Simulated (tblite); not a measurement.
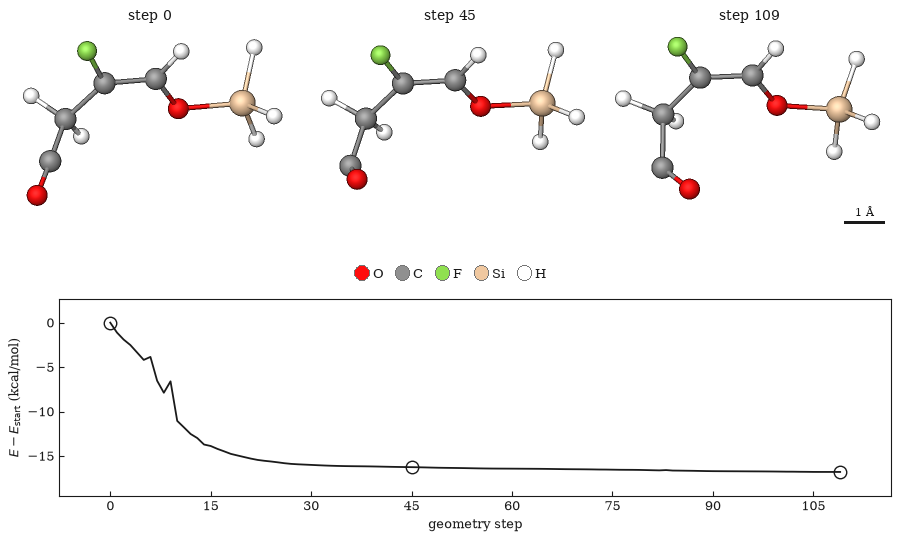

Frames of a relaxation of C$_{4}$H$_{6}$FO$_{2}$Si (multiplicity 2), marked on the history of the run. A ball-and-stick model, seen at a tilt.

Computed with tblite 0.8.0, GFN2-xTB geometry optimisation, gas phase. 

Describe the path.

Answer. Over 109 geometry steps the energy falls by 16.8 kcal/mol. The largest move after the best rigid fit is that of an O atom, 1.37 Å. By element the largest moves are O 1.37 Å, H 0.70 Å, C 0.50 Å, F 0.28 Å, Si 0.21 Å. Some distances before and after: C–C 1.452 → 1.497 Å, H–Si 1.497 → 1.465 Å, C–O 1.371 → 1.341 Å, H–Si 1.482 → 1.452 Å. Bond angles that change, for instance: O–C–C 179.0° → 134.1°, O–Si–H 109.5° → 98.0°, C–O–Si 120.3° → 131.4°. Among other motions, groups turn about C–C by about 25°. Cost: 0.57 s on 1 thread of Arm Neoverse V2, with other jobs on the host. From step 0 to 45: an O atom moves most (0.66 Å), energy −16.3 kcal/mol. From step 45 to 109: an O atom moves most (0.98 Å), energy −0.54 kcal/mol.

| step | E − E(0), kcal/mol |
| --- | --- |
| 0 | 0.00 |
| 1 | -1.12 |
| 2 | -1.91 |
| 3 | -2.52 |
| 4 | -3.35 |
| 5 | -4.19 |
| 6 | -3.86 |
| 7 | -6.54 |
| 8 | -7.89 |
| 9 | -6.60 |
| 10 | -11.06 |
| 15 | -13.88 |
| 20 | -15.13 |
| 26 | -15.82 |
| 31 | -16.04 |
| 36 | -16.15 |
| 41 | -16.21 |
| 46 | -16.27 |
| 52 | -16.36 |
| 57 | -16.42 |
| 62 | -16.44 |
| 67 | -16.48 |
| 73 | -16.53 |
| 78 | -16.56 |
| 83 | -16.59 |
| 88 | -16.69 |
| 93 | -16.73 |
| 99 | -16.75 |
| 104 | -16.79 |
| 109 | -16.80 |
